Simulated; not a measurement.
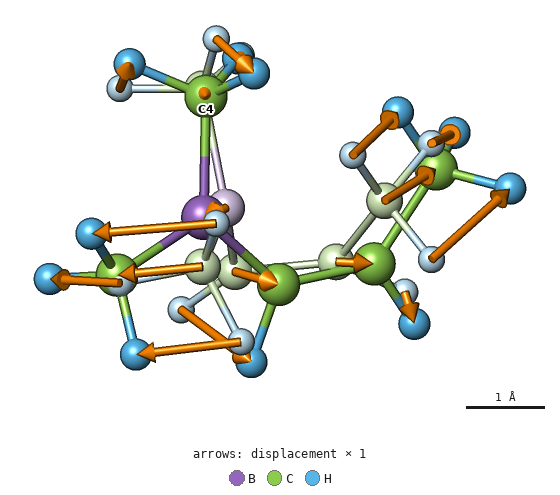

A relaxation of C₅H₁₁B (started from a transition state, displaced along its imaginary mode). The starting structure is drawn faded, the final one solid; orange arrows show the displacements, at their true length. The two geometries are superimposed by the best rigid fit.

Style: ball-and-stick. Shown at a tilt.

The calculation used RKS PBE0-D4/def2-TZVP.

Input
```yaml
crystal:
  periodic: [false, false, false]
  atoms:
    - {symbol: B, position_ang: [-0.392526, 0.228285, -0.295376]}
    - {symbol: C, position_ang: [1.120067, -0.574732, 0.862521]}
    - {symbol: C, position_ang: [0.219839, -0.065106, -1.733212]}
    - {symbol: C, position_ang: [-1.617102, -0.592397, 0.300928]}
    - {symbol: C, position_ang: [-0.130989, 1.560488, 0.286314]}
    - {symbol: C, position_ang: [0.818352, 0.936605, 0.981630]}
    - {symbol: H, position_ang: [2.173018, -0.577284, 0.565913]}
    - {symbol: H, position_ang: [0.976220, -0.921000, 1.890361]}
    - {symbol: H, position_ang: [0.690574, -1.423520, 0.254097]}
    - {symbol: H, position_ang: [0.258528, -1.111813, -2.039203]}
    - {symbol: H, position_ang: [-0.469567, 0.469144, -2.396117]}
    - {symbol: H, position_ang: [1.208394, 0.388704, -1.888706]}
    - {symbol: H, position_ang: [-1.645015, -1.658416, 0.069751]}
    - {symbol: H, position_ang: [-2.477693, -0.107845, -0.172622]}
    - {symbol: H, position_ang: [-1.747486, -0.458833, 1.383841]}
    - {symbol: H, position_ang: [-0.547151, 2.599847, 0.180005]}
    - {symbol: H, position_ang: [1.562739, 1.307972, 1.749873]}
basis:
  gaussian: {orbitals: def2-TZVP}
hamiltonian: {xc: pbe0, dispersion: d4}
relax: {f_tol: 0.005, max_steps: 200}
```

Run as
```bash
dft run in.yaml --threads 4 --pin off --events-out ev --progress --plain --max-ram 46080MiB --backend cuda --devices 0, --max-vram 37GiB
```

What did the optimiser do to the structure, and how much energy did it gain?

Over 71 accepted moves (77 points after the start) the energy falls by 46.2 kcal/mol. Largest force component: 2 eV/Å at the start, 0.0044 eV/Å at the end. The line search rejected the trial steps at points 10, 46, 48, 58, 59, 67 of the run, counted from 0. The atom that moves furthest after the best rigid fit is H16 (1.67 Å). Largest moves by element: H 1.67 Å, C 1.16 Å, B 0.47 Å. Near-neighbour distances that change, for instance: B1–C2 2.067 → 3.261 Å, B1–C6 1.897 → 2.625 Å, B1–C5 1.477 → 1.554 Å, C2–C6 1.546 → 1.488 Å. Among the angles between lasting bonds that change: B1–C5–C6 84.8° → 130.0°, C6–C5–H16 138.2° → 114.4°, B1–C5–H16 137.0° → 115.5°. Among other motions, groups turn about B1–C5 by about 70°, B1–C4 by about 60°. The run took about 70 s of wall time on a shared GPU.

Hardware: one NVIDIA H100 GPU, with 4 threads of AMD EPYC 7R13. The host and GPU were shared, and the program was a development build.
